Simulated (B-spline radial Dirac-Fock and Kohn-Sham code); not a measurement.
Rn²⁺, configuration [Xe] 4f14 5d10 6s2 6p4, inside a Watson sphere of charge −2 and radius 2.2 Å that stands in for a crystal. Computed with a B-spline radial atomic code: the spherical Dirac–Fock density (average of configuration), S by Waller and Hartree.

A figure with this caption is to be made: «The X-ray form factor f and the incoherent scattering function S against sin θ/λ.» What will it show?

f starts at 84, the number of electrons, falls to half near sin θ/λ = 0.71 Å⁻¹, and is 55.2 at sin θ/λ = 0.44 Å⁻¹ and 35.0 at sin θ/λ = 0.91 Å⁻¹. S rises from 0 to 21.0 at sin θ/λ = 0.44 Å⁻¹ and tends to 84. The initial fall is set by Σ⟨r²⟩ = 56.6 bohr².

Here it is:

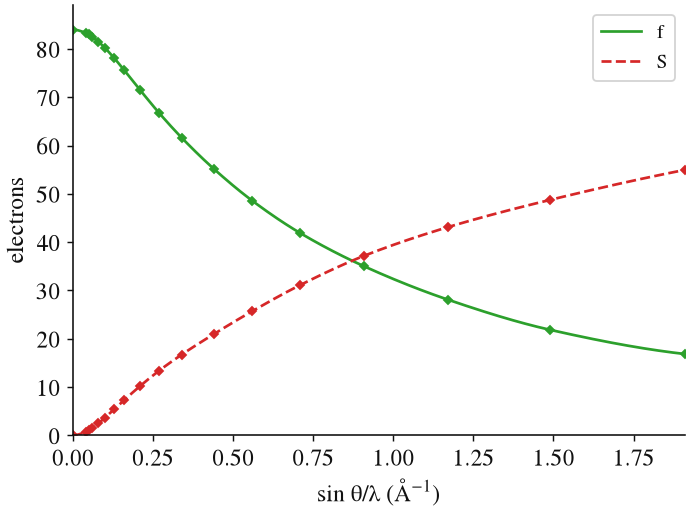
